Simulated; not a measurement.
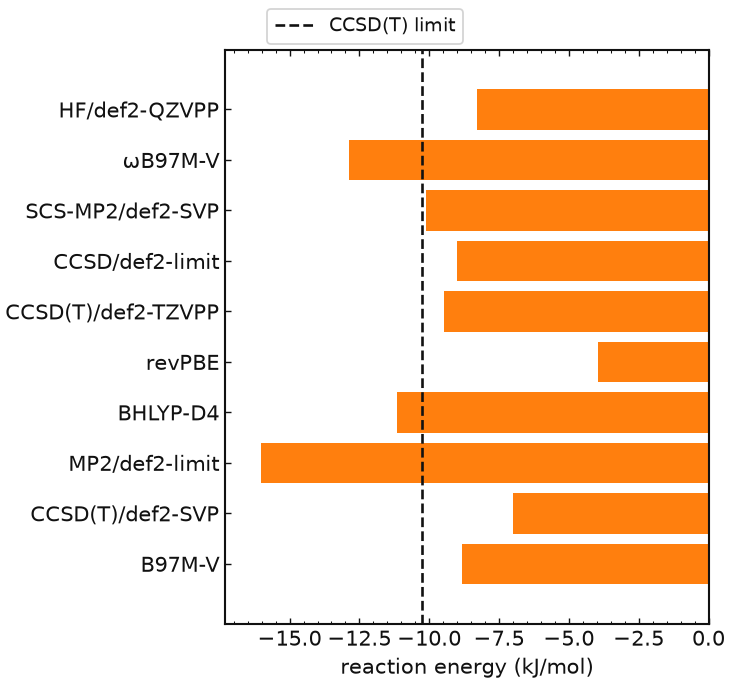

Electronic reaction energy of Si₃H₇F (F[SiH]([SiH3])[SiH3]) + PH₃SO (OPS) → SiPH₅SO (OP([SiH3])S) + Si₂H₅F (F[SiH2][SiH3]) (SMILES in brackets) at several levels (functionals in def2-TZVPP unless a basis is named), isolated molecules at PBE0-D4 triple-zeta geometries, minima by their frequencies, no zero-point or thermal terms. The line is frozen-core CCSD(T) at the basis limit (MP2 extrapolated from triple and quadruple zeta, plus CCSD(T) less MP2 in a smaller set). No dispersion term is added to revPBE. The distance of SCS-MP2/def2-SVP, CCSD(T)/def2-TZVPP and CCSD(T)/def2-SVP to the limit includes basis error.

Q: What do zero-point energy and temperature add?

A: Zero-point change −1.7 kJ/mol; at 298.15 K and 1 bar the CCSD(T) limit plus thermal terms gives an enthalpy of reaction of −12.4 and a free energy of −10.2 kJ/mol (harmonic PBE0-D4 modes, ideal gas).

Q: Which level comes closest to the line (CCSD(T) limit), and which misses most?

A: Closest SCS-MP2/def2-SVP (−10.1 kJ/mol), against −10.2 kJ/mol; farthest revPBE (−4.0 kJ/mol).
